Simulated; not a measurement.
## Geometry relaxation of GeH₃ClF₂

The run: geometry relaxation of GeH₃ClF₂. Method and program: RKS PBE-D4/def2-mTZVP.

The input holds or restrains some coordinates. It belongs to a series of runs on one base structure; here: pulled along the bonds that form and break, towards end A. Figures and captions count atoms from 1; the log counts them from 0 in places.

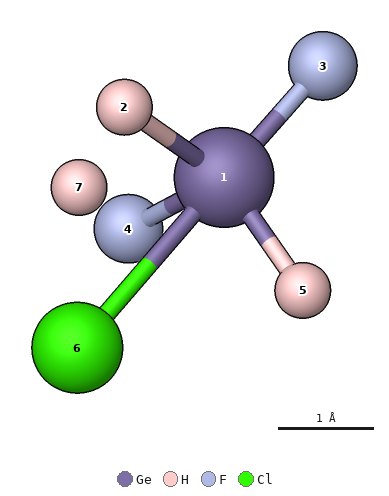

Figure 1. The input geometry (ball-and-stick view, seen at a tilt; atoms are numbered from 1 in the order of the input). Sticks mark near contacts.

### Input file
```yaml
crystal:
  periodic: [false, false, false]
  atoms:
    - { symbol: Ge, position_ang: [0.0, 0.0, 0.0] }
    - { symbol: H, position_ang: [0.0, 0.0, 1.9] }
    - { symbol: F, position_ang: [1.5842, 0.0, -0.5594] }
    - { symbol: F, position_ang: [-0.7913, 1.3709, -0.5594] }
    - { symbol: H, position_ang: [-0.73, -1.2648, -0.5162] }
    - { symbol: Cl, position_ang: [-2.3914, 0.0076, 0.7946] }
    - { symbol: H, position_ang: [-0.9803, 0.0031, 1.9424] }
basis:
  gaussian: { orbitals: def2-mTZVP }
hamiltonian:
  xc: pbe
  dispersion: d4
relax:
  f_tol: 0.15
  max_steps: 25
  restrain:
    - { distance: [0, 5], at: 3.42, k: 30.0 }
    - { distance: [6, 1], at: 1.86, k: 30.0 }
    - { distance: [0, 1], at: 1.55, k: 30.0 }
    - { distance: [6, 5], at: 1.37, k: 30.0 }
output:
  orbitals: {}
```

Run as:
```bash
dft run input.yaml --threads 2 --pin off --max-ram 3072MiB --backend cpu --events-out ev --progress --plain --runs-dir out
```

### Output
```
The last accepted step is kept in [file] (removed where the run ends without a failure and the disk answers)
Engine: dft, x86_64-unknown-linux-gnu
Functional definition: PBE
  parameter kappa = 0.804
  parameter beta = 0.06672455060314922
  exchange = pbe_x(kappa = kappa, mu = beta*pi^2/3)
  correlation = pbe_c(beta = beta)
990 factors; their error is unknown
mean field evaluation 1: about -74501.0076 eV, gradient 6.0e1 eV
mean field evaluation 2: about -74460.3089 eV, gradient 1.6e2 eV
mean field evaluation 4: about -74505.7855 eV, gradient 1.3e1 eV
mean field evaluation 8: about -74506.0913 eV, gradient 1.4e-1 eV
mean field evaluation 16: about -74506.0677 eV, gradient 3.5e-4 eV
mean field -74506.06766964 eV, -2738.0474848328 hartree, gradient 6.3e-5 eV, S^2 0.000000; 0 other end points of the search recorded, 0 dependent functions left out
the calculation of the forces begins
reference -74506.06770243 eV, -2738.0474860379 hartree; 35, 35 occupied and 70, 70 virtual orbitals, 990 factors
relax step   1: F+E_penalty+E_count = -74506.21594816 eV  Δ(F+E_penalty+E_count) = +0.000e0 eV  max|allowed force component| = 2.629e0 eV/Å  E_restraint = 28.59580132 eV  max|allowed force component, restraints' pulls added| = 3.743e1 eV/Å  Δτ_max = 0.0000 Å  (28 SCF iters, accepted)
  distance Ge 0 - Cl 5 = 2.5200 Å
  distance H 6 - H 1 = 0.9812 Å
  distance Ge 0 - H 1 = 1.9000 Å
  distance H 6 - Cl 5 = 1.8190 Å
these checks for a lower state are left out or cut short: starts, cluster_reference, orbital_swaps, neighbouring_geometries, increment
990 factors; their error is unknown
mean field -74506.71632758 eV, -2738.0713225724 hartree, gradient 6.7e-5 eV, S^2 0.000000; 0 other end points of the search recorded, 0 dependent functions left out
[... from here on the field's lines of each further geometry are left out, up to the last ...]
relax step   2: F+E_penalty+E_count = -74506.85122098 eV  Δ(F+E_penalty+E_count) = -6.353e-1 eV  max|allowed force component| = 4.055e0 eV/Å  E_restraint = 13.55555013 eV  max|allowed force component, restraints' pulls added| = 2.569e1 eV/Å  Δτ_max = 0.1949 Å  (30 SCF iters, accepted)
relax step   3: F+E_penalty+E_count = -74507.52344036 eV  Δ(F+E_penalty+E_count) = -6.722e-1 eV  max|allowed force component| = 6.023e0 eV/Å  E_restraint = 4.50765807 eV  max|allowed force component, restraints' pulls added| = 1.335e1 eV/Å  Δτ_max = 0.1950 Å  (31 SCF iters, accepted)
relax step   4: F+E_penalty+E_count = -74508.20491359 eV  Δ(F+E_penalty+E_count) = -6.815e-1 eV  max|allowed force component| = 4.990e0 eV/Å  E_restraint = 0.64387909 eV  max|allowed force component, restraints' pulls added| = 4.111e0 eV/Å  Δτ_max = 0.1949 Å  (29 SCF iters, accepted)
relax step   5: F+E_penalty+E_count = -74508.55236136 eV  Δ(F+E_penalty+E_count) = -3.474e-1 eV  max|allowed force component| = 1.916e0 eV/Å  E_restraint = 0.02374990 eV  max|allowed force component, restraints' pulls added| = 1.918e0 eV/Å  Δτ_max = 0.1968 Å  (30 SCF iters, accepted)
relax step   6: F+E_penalty+E_count = -74508.76202554 eV  Δ(F+E_penalty+E_count) = -2.097e-1 eV  max|allowed force component| = 1.063e0 eV/Å  E_restraint = 0.00658145 eV  max|allowed force component, restraints' pulls added| = 3.496e-1 eV/Å  Δτ_max = 0.2000 Å  (30 SCF iters, accepted)
relax step   7: F+E_penalty+E_count = -74508.78898474 eV  Δ(F+E_penalty+E_count) = -2.696e-2 eV  max|allowed force component| = 9.373e-1 eV/Å  E_restraint = 0.00953996 eV  max|allowed force component, restraints' pulls added| = 2.023e-1 eV/Å  Δτ_max = 0.1368 Å  (29 SCF iters, accepted)
relax step   8: F+E_penalty+E_count = -74508.79863035 eV  Δ(F+E_penalty+E_count) = -9.646e-3 eV  max|allowed force component| = 7.705e-1 eV/Å  E_restraint = 0.01668470 eV  max|allowed force component, restraints' pulls added| = 3.300e-1 eV/Å  Δτ_max = 0.1062 Å  (28 SCF iters, accepted)
relax step   9: F+E_penalty+E_count = -74508.79405074 eV  Δ(F+E_penalty+E_count) = +4.580e-3 eV  max|allowed force component| = 9.852e-1 eV/Å  E_restraint = 0.01163665 eV  max|allowed force component, restraints' pulls added| = 2.636e-1 eV/Å  Δτ_max = 0.1058 Å  (25 SCF iters, accepted)
the calculation of the forces begins
reference -74508.68216915 eV, -2738.1435659176 hartree; 35, 35 occupied and 70, 70 virtual orbitals, 990 factors
relax step  10: F+E_penalty+E_count = -74508.79696722 eV  Δ(F+E_penalty+E_count) = -2.916e-3 eV  max|allowed force component| = 8.885e-1 eV/Å  E_restraint = 0.01198149 eV  max|allowed force component, restraints' pulls added| = 8.502e-3 eV/Å  Δτ_max = 0.0225 Å  (25 SCF iters, accepted)
```

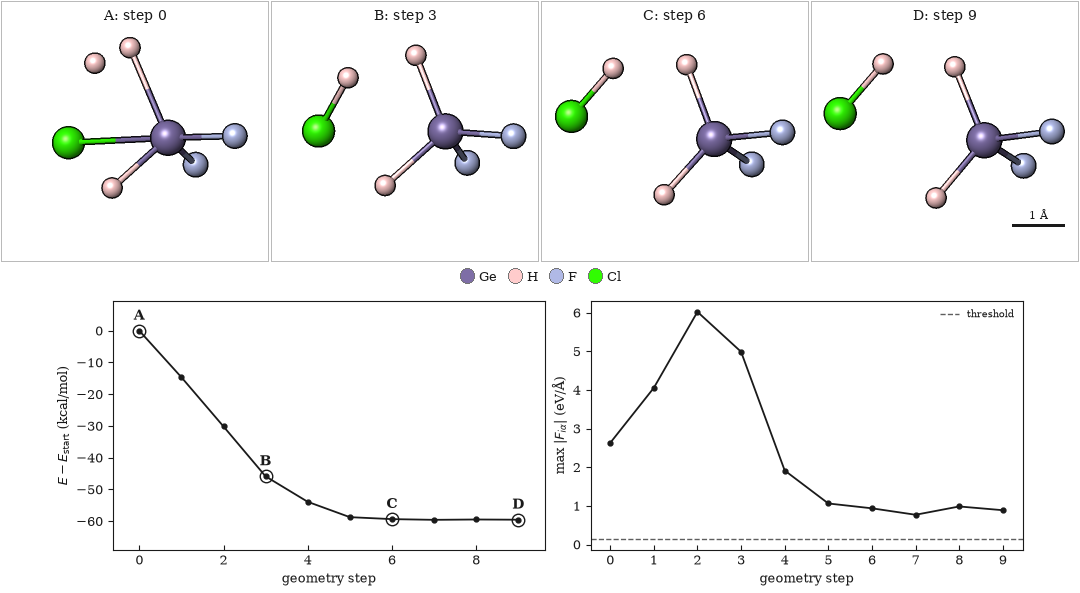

Figure 2. Frames of the restrained relaxation (ball-and-stick view, seen at a tilt) above the curves, on which the letters mark them (the first geometry is step 0 here and step 1 in the log).

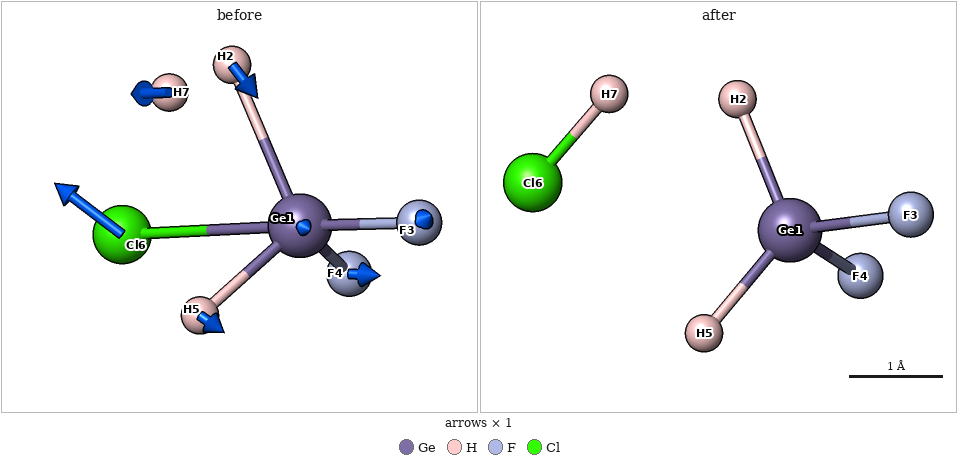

Figure 3. Before (left) and after (right) the restrained relaxation, at one scale (ball-and-stick view, seen at a tilt). The blue arrows give the displacements, at true length. The atom that moves furthest after the best rigid fit is Cl6 (0.94 Å). Largest moves by element: Cl 0.94 Å, H 0.68 Å, F 0.38 Å, Ge 0.19 Å. Among the contacts that change: Ge1–Cl6 2.520 → 3.424 Å, Cl6–H7 1.819 → 1.343 Å, Ge1–H2 1.900 → 1.550 Å, Ge1–F3 1.680 → 1.753 Å. New bonds form: Cl6–H7 (1.82 → 1.34 Å). Bonds break: Ge1–Cl6 (2.52 → 3.42 Å). Among the angles that change: H2–Ge1–H5 109.5° → 119.5°, F3–Ge1–F4 109.5° → 105.3°, H2–Ge1–F3 109.4° → 106.6°. Over 9 geometry steps the energy falls by 59.5 kcal/mol. Largest force component: 2.6 eV/Å at the start, 0.89 eV/Å at the end. (Atoms are counted from 1 in the order of the input.)

```
  distance Ge 0 - Cl 5 = 3.4237 Å
  distance H 6 - H 1 = 1.8661 Å
  distance Ge 0 - H 1 = 1.5497 Å
  distance H 6 - Cl 5 = 1.3426 Å
990 factors; their error is unknown
mean field -74508.68213642 eV, -2738.1435647147 hartree, gradient 7.8e-5 eV, S^2 0.000000; 1 other end points of the search recorded, 0 dependent functions left out
the calculation of the forces begins
reference -74508.68216915 eV, -2738.1435659176 hartree; 35, 35 occupied and 70, 70 virtual orbitals, 990 factors
Total energy: -74508.79699996 eV, -2738.1477858719 hartree
Atom 0 at     0.172523    -0.047979    -0.083818 Å, force     0.089101     0.005852    -0.039618 eV/Å
Atom 1 at     0.079388     0.071899     1.458408 Å, force     0.179282    -0.009898    -0.072068 eV/Å
Atom 2 at     1.879467    -0.073698    -0.481820 Å, force     0.006973    -0.001127    -0.001880 eV/Å
Atom 3 at    -0.432806     1.453808    -0.746721 Å, force    -0.000051     0.001530    -0.002274 eV/Å
Atom 4 at    -0.504555    -1.231375    -0.792503 Å, force    -0.002259     0.002261     0.001713 eV/Å
Atom 5 at    -2.832579    -0.218758     1.547649 Å, force     0.615496     0.225903     0.391474 eV/Å
Atom 6 at    -1.670238     0.162902     2.100805 Å, force    -0.888542    -0.224522    -0.277348 eV/Å
Dipole moment:    -0.081070    -0.317796     0.341709 e Å
```

### Trajectory as extended XYZ (Å, eV, eV/Å), 10 frames, from step=1 to step=10
```
7
Properties=species:S:1:pos:R:3:forces:R:3 step=1 energy=-74506.21595
Ge    0.0000    0.0000    0.0000   -2.3817  -2.3412   1.1161
H     0.0000    0.0000    1.9000    0.3223   0.0585  -0.6507
F     1.5842    0.0000   -0.5594    2.3088   0.3819  -0.3725
F    -0.7913    1.3709   -0.5594    0.7330   2.6290  -1.3319
H    -0.7300   -1.2648   -0.5162    1.0195  -0.2475   0.1097
Cl   -2.3914    0.0076    0.7946   -1.3576  -0.3732   2.2836
H    -0.9803    0.0031    1.9424   -0.6443  -0.1075  -1.1542
7
Properties=species:S:1:pos:R:3:forces:R:3 step=2 energy=-74506.85122
Ge    0.0974   -0.0040    0.0193   -4.0547  -1.6648   1.9892
H     0.1304    0.0001    1.8223    0.0187   0.1340  -1.4710
F     1.6279    0.0037   -0.5714    3.6211   0.3377  -1.1921
F    -0.7717    1.3712   -0.5603    0.8284   1.0481  -0.4745
H    -0.7159   -1.2627   -0.5125    0.9553   0.4103   0.2979
Cl   -2.5082    0.0060    0.9122    0.5550  -0.2571   2.5543
H    -1.1687    0.0027    1.8925   -1.9238  -0.0083  -1.7038
7
Properties=species:S:1:pos:R:3:forces:R:3 step=3 energy=-74507.52344
Ge    0.2000   -0.0142    0.0437   -6.0229  -1.0417   1.9927
H     0.2374    0.0023    1.7328    0.2242   0.1838  -1.3409
F     1.6835    0.0072   -0.5943    4.5904   0.3229  -1.8298
F    -0.7576    1.3646   -0.5559    1.1790  -0.0132   0.0907
H    -0.7048   -1.2509   -0.5069    1.1164   0.7004   0.3849
Cl   -2.6071    0.0042    1.0272    1.3851  -0.1816   2.1590
H    -1.3602    0.0036    1.8555   -2.4721   0.0295  -1.4565
7
Properties=species:S:1:pos:R:3:forces:R:3 step=4 energy=-74508.20491
Ge    0.2751   -0.0426    0.0422   -4.9895  -0.2303   0.7369
H     0.2892    0.0089    1.6297    0.3544   0.1624  -0.4714
F     1.7765    0.0150   -0.6341    3.0271   0.2348  -1.2453
F    -0.7187    1.3531   -0.5447    1.2480  -0.5105   0.3292
H    -0.6645   -1.2259   -0.4961    0.9680   0.4169   0.2142
Cl   -2.7410    0.0030    1.1688    1.0716  -0.1281   1.1135
H    -1.5254    0.0052    1.8362   -1.6795   0.0549  -0.6771
7
Properties=species:S:1:pos:R:3:forces:R:3 step=5 energy=-74508.55236
Ge    0.2483   -0.0908   -0.0202   -1.3204   1.9162   0.9763
H     0.2483    0.0197    1.5384    0.3162   0.0170  -0.1242
F     1.8331    0.0156   -0.6360    1.1033   0.0133  -0.4443
F    -0.6299    1.3785   -0.5516    0.7149  -0.6252   0.1207
H    -0.5501   -1.2143   -0.5054   -0.5243  -1.3013  -0.7611
Cl   -2.8576   -0.0073    1.3270    0.9803  -0.0739   0.5836
H    -1.6008    0.0152    1.8498   -1.2699   0.0539  -0.3509
7
Properties=species:S:1:pos:R:3:forces:R:3 step=6 energy=-74508.76203
Ge    0.1860   -0.0553   -0.0193    0.1101   0.2196  -0.1179
H     0.2066    0.0844    1.5272    0.0888  -0.0413  -0.0417
F     1.8458   -0.0487   -0.5715    0.0704  -0.0139   0.0416
F    -0.5039    1.4273   -0.6392    0.0248   0.0326   0.0064
H    -0.5325   -1.2344   -0.6626   -0.0776  -0.2083  -0.0625
Cl   -2.8882   -0.1371    1.4759    0.8462   0.1229   0.3366
H    -1.6225    0.0806    1.8914   -1.0628  -0.1117  -0.1625
7
Properties=species:S:1:pos:R:3:forces:R:3 step=7 energy=-74508.78899
Ge    0.1800   -0.0462   -0.0648    0.0343   0.1038   0.0417
H     0.1334    0.0914    1.4792    0.1460  -0.0299  -0.0369
F     1.8704   -0.0681   -0.5170    0.0478  -0.0008  -0.0241
F    -0.4635    1.4497   -0.7032    0.0291  -0.0009  -0.0397
H    -0.5245   -1.2349   -0.7232   -0.0206  -0.0749  -0.0671
Cl   -2.8576   -0.1740    1.5063    0.7007   0.1544   0.3819
H    -1.6470    0.0989    2.0248   -0.9373  -0.1516  -0.2557
7
Properties=species:S:1:pos:R:3:forces:R:3 step=8 energy=-74508.79863
Ge    0.1750   -0.0591   -0.0711    0.0972   0.0677  -0.0053
H     0.1039    0.0448    1.4739    0.1704  -0.0166  -0.0610
F     1.8725   -0.0586   -0.5018    0.0326  -0.0153  -0.0035
F    -0.4527    1.4491   -0.6980   -0.0111  -0.0017  -0.0133
H    -0.5069   -1.2381   -0.7742   -0.0219  -0.0426  -0.0392
Cl   -2.8358   -0.2249    1.5460    0.5033   0.2124   0.2903
H    -1.6647    0.2036    2.0273   -0.7705  -0.2039  -0.1680
7
Properties=species:S:1:pos:R:3:forces:R:3 step=9 energy=-74508.79405
Ge    0.1735   -0.0491   -0.0865    0.0941  -0.0470  -0.0688
H     0.0774    0.0668    1.4564    0.1821  -0.0127  -0.0859
F     1.8827   -0.0677   -0.4831   -0.0329   0.0015   0.0092
F    -0.4370    1.4512   -0.7481    0.0024  -0.0001  -0.0023
H    -0.4967   -1.2378   -0.8021    0.0240   0.0576   0.0371
Cl   -2.8348   -0.2050    1.5427    0.7155   0.2440   0.4580
H    -1.6739    0.1585    2.1226   -0.9852  -0.2433  -0.3474
7
Properties=species:S:1:pos:R:3:forces:R:3 step=10 energy=-74508.79697
Ge    0.1725   -0.0480   -0.0838    0.0891   0.0059  -0.0396
H     0.0794    0.0719    1.4584    0.1793  -0.0099  -0.0721
F     1.8795   -0.0737   -0.4818    0.0070  -0.0011  -0.0019
F    -0.4328    1.4538   -0.7467   -0.0001   0.0015  -0.0023
H    -0.5046   -1.2314   -0.7925   -0.0023   0.0023   0.0017
Cl   -2.8326   -0.2188    1.5476    0.6155   0.2259   0.3915
H    -1.6702    0.1629    2.1008   -0.8885  -0.2245  -0.2773
```

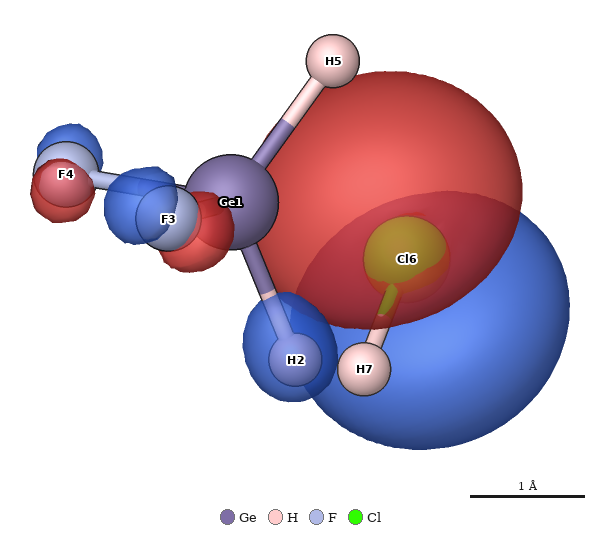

Figure 4. The HOMO−1 at ±0.1 Å⁻³ᐟ² (red and blue are the two phases), seen at an oblique angle. Its energy is −8.33 eV.

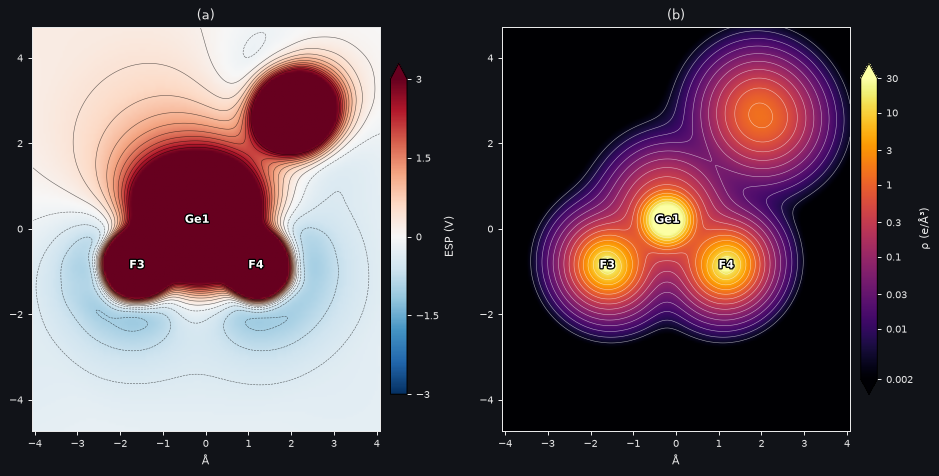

Figure 5. (a) molecular electrostatic potential; (b) electron density on the plane of atoms F3, Ge1 and F4. The section cuts through Ge and F sites. Ge–F (1.75 Å): ρ is about 0.94 e/Å³ halfway.

### Summary

```csv
quantity,value
outcome,converged under the restraints of the input
total energy,−74508.7970 eV
mean-field energy,−74508.6822 eV
"largest force (length of the vector) at the end, held atoms and coordinates included",0.958 eV/Å
hardware,"2 threads of Intel Xeon (Granite Rapids), 32 GiB of memory available, shared host"
wall time,11 s (CPU time 21 s)
peak memory,0.16 GiB
```
